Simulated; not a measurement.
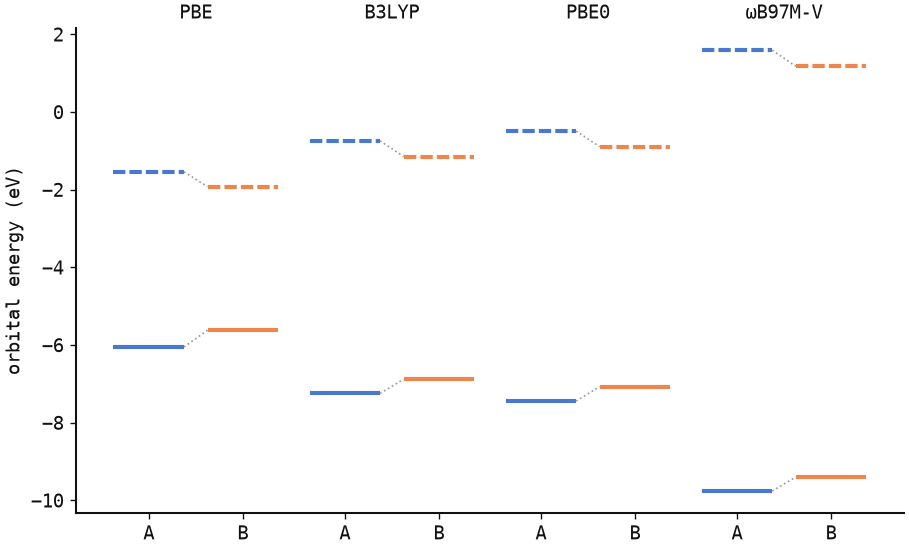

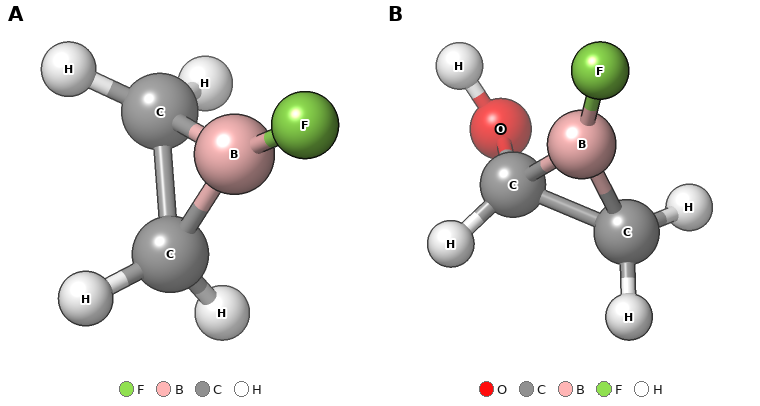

One change: A, C₂H₄BF (SMILES FB1CC1), becomes B, C₂H₄BFO (SMILES O[C@H]1CB1F). H on C is replaced by OH. HOMO (solid) and LUMO (dashed) computed in def2-TZVPP at PBE0-D4/def2-TZVP geometries, both minima by their frequencies, gas phase. Empty levels above zero depend strongly on the basis.

> What does the change do to HOMO and LUMO?

PBE: the HOMO rises by 0.43 eV, the LUMO falls by 0.38 eV, and the separation goes from 4.51 to 3.70 eV. B3LYP: the HOMO rises by 0.36 eV, the LUMO falls by 0.40 eV, and the separation goes from 6.50 to 5.74 eV. PBE0: the HOMO rises by 0.37 eV, the LUMO falls by 0.40 eV, and the separation goes from 6.95 to 6.18 eV. ωB97M-V: the HOMO rises by 0.36 eV, the LUMO falls by 0.41 eV, and the separation goes from 11.35 to 10.58 eV.

> Do the functionals agree on the effect?

They agree on the direction for both levels; the HOMO shift lies between 0.36 and 0.43 eV and the LUMO shift between −0.41 and −0.38 eV, while the separations themselves differ by up to 6.9 eV between functionals.
